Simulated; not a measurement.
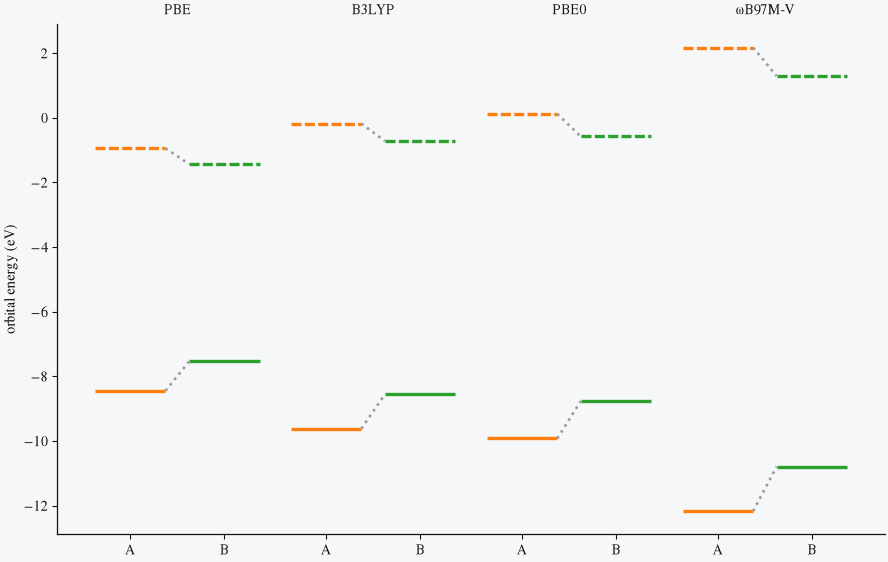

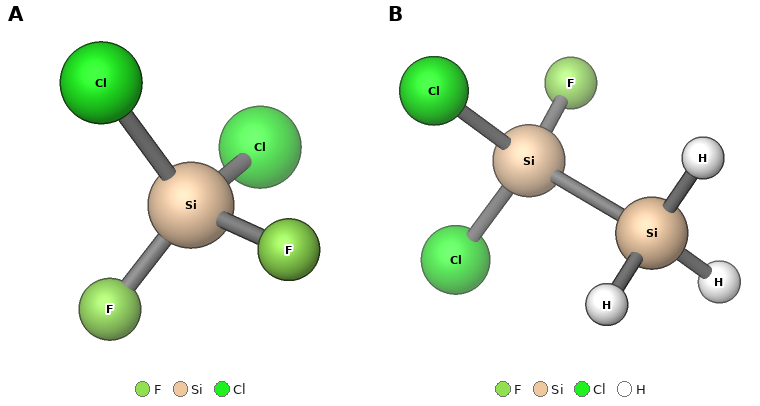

One change: A, SiCl₂F₂ (SMILES F[Si](F)(Cl)Cl), becomes B, Si₂H₃Cl₂F (SMILES F[Si]([SiH3])(Cl)Cl). F on Si is replaced by SiH₃. HOMO (solid) and LUMO (dashed) computed in def2-TZVPP at PBE0-D4/def2-TZVP geometries, both minima by their frequencies, gas phase. Empty levels above zero depend strongly on the basis.

> What does the change do to HOMO and LUMO?

PBE: the HOMO rises by 0.91 eV, the LUMO falls by 0.48 eV, and the separation goes from 7.50 to 6.11 eV. B3LYP: the HOMO rises by 1.07 eV, the LUMO falls by 0.55 eV, and the separation goes from 9.44 to 7.83 eV. PBE0: the HOMO rises by 1.16 eV, the LUMO falls by 0.70 eV, and the separation goes from 10.04 to 8.19 eV. ωB97M-V: the HOMO rises by 1.38 eV, the LUMO falls by 0.88 eV, and the separation goes from 14.34 to 12.08 eV.

> Do the functionals agree on the effect?

They agree on the direction for both levels; the HOMO shift lies between 0.91 and 1.38 eV and the LUMO shift between −0.88 and −0.48 eV, while the separations themselves differ by up to 6.8 eV between functionals.
